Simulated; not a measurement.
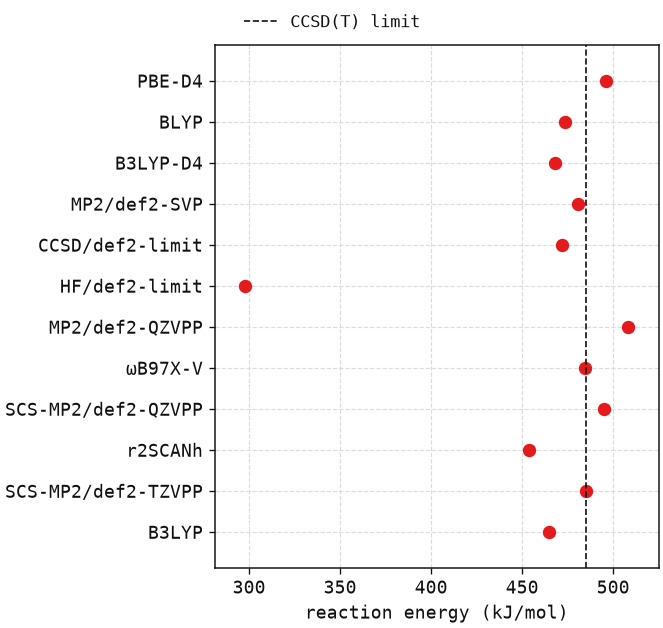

Electronic reaction energy of C₂H₃F₃ (FCC(F)F) → C₂H₃F₂ ([CH2]C(F)F) [doublet] + F ([F]) [doublet] (SMILES in brackets) at several levels (functionals in def2-TZVPP unless a basis is named), isolated molecules at PBE0-D4 triple-zeta geometries, minima by their frequencies, no zero-point or thermal terms. The line is frozen-core CCSD(T) at the basis limit (MP2 extrapolated from triple and quadruple zeta, plus CCSD(T) less MP2 in a smaller set). No dispersion term is added to BLYP, r2SCANh and B3LYP. The distance of MP2/def2-SVP, MP2/def2-QZVPP, SCS-MP2/def2-QZVPP and SCS-MP2/def2-TZVPP to the limit includes basis error. The limit lies 15.5 kJ/mol from CCSD(T)/def2-TZVPP, so the line itself is uncertain by a part of that.

**Which level comes closest to the line (CCSD(T) limit), and which misses most?**

Closest SCS-MP2/def2-TZVPP (485.3 kJ/mol), against 484.9 kJ/mol; farthest HF/def2-limit (297.9 kJ/mol).

**What range do the values span, the line included?**

From 297.9 kJ/mol (HF/def2-limit) to 508.2 kJ/mol (MP2/def2-QZVPP).

Note: one conformer of each flexible molecule.
